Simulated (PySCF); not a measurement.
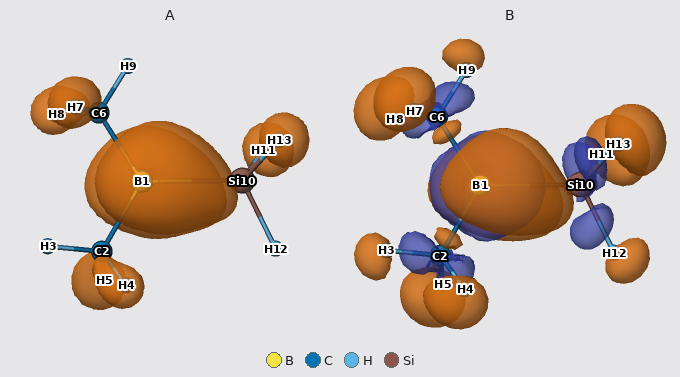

Figure. BMe2(SiH3) (C$_{2}$H$_{9}$BSi). The Fukui function f⁺ from two separate SCF calculations and the density of the LUMO, at ±0.015 e/Å³ (orange positive, blue negative).

Computed with PySCF, PBE/def2-SVPD, geometry: GFN2-xTB. No frequency check shows the geometry to be a minimum.

Which panel is which, and how good is the frozen-orbital picture?

B is f⁺ (it has negative regions), A the LUMO density. The LUMO lies on B1 (48 %), Si10 (17 %) and C2 and C6 (7 % each); f⁺ (Hirshfeld-condensed) is largest on B1 (0.25) and Si10 (0.16); the vertical electron affinity is −0.10 eV (the stability of the anion's solution wasn't checked; negative: at this level and geometry the extra electron isn't bound, and the finite basis holds it). Relaxation shifts 30 % of the electron between atoms. The orbital energy is −2.52 eV.

The PySCF run behind this (13 atoms in its input) took 1.8 min of wall time on one thread of Arm Neoverse V1. The host was shared with other jobs, which can slow a run.
